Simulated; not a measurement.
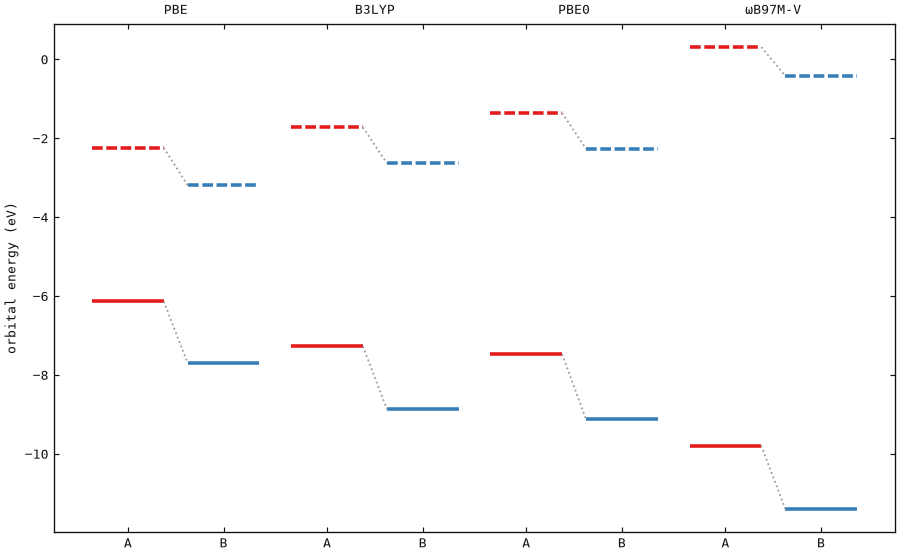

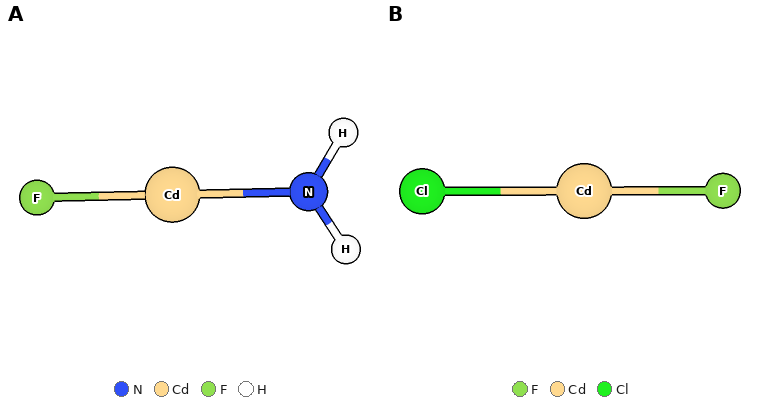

One change: A, CdNH₂F (SMILES [NH2][Cd][F]), becomes B, CdClF (SMILES [F][Cd][Cl]). NH₂ on Cd is replaced by Cl. HOMO (solid) and LUMO (dashed) computed in def2-TZVPP at PBE0-D4/def2-TZVP geometries, both minima by their frequencies, gas phase. Empty levels above zero depend strongly on the basis.

Q: What does the change do to HOMO and LUMO?

A: PBE: the HOMO falls by 1.57 eV, the LUMO falls by 0.95 eV, and the separation goes from 3.89 to 4.51 eV. B3LYP: the HOMO falls by 1.59 eV, the LUMO falls by 0.91 eV, and the separation goes from 5.55 to 6.23 eV. PBE0: the HOMO falls by 1.65 eV, the LUMO falls by 0.91 eV, and the separation goes from 6.12 to 6.86 eV. ωB97M-V: the HOMO falls by 1.60 eV, the LUMO falls by 0.72 eV, and the separation goes from 10.10 to 10.98 eV.

Q: Do the functionals agree on the effect?

A: They agree on the direction for both levels; the HOMO shift lies between −1.65 and −1.57 eV and the LUMO shift between −0.95 and −0.72 eV, while the separations themselves differ by up to 6.5 eV between functionals.

Caveats: core potentials past krypton.
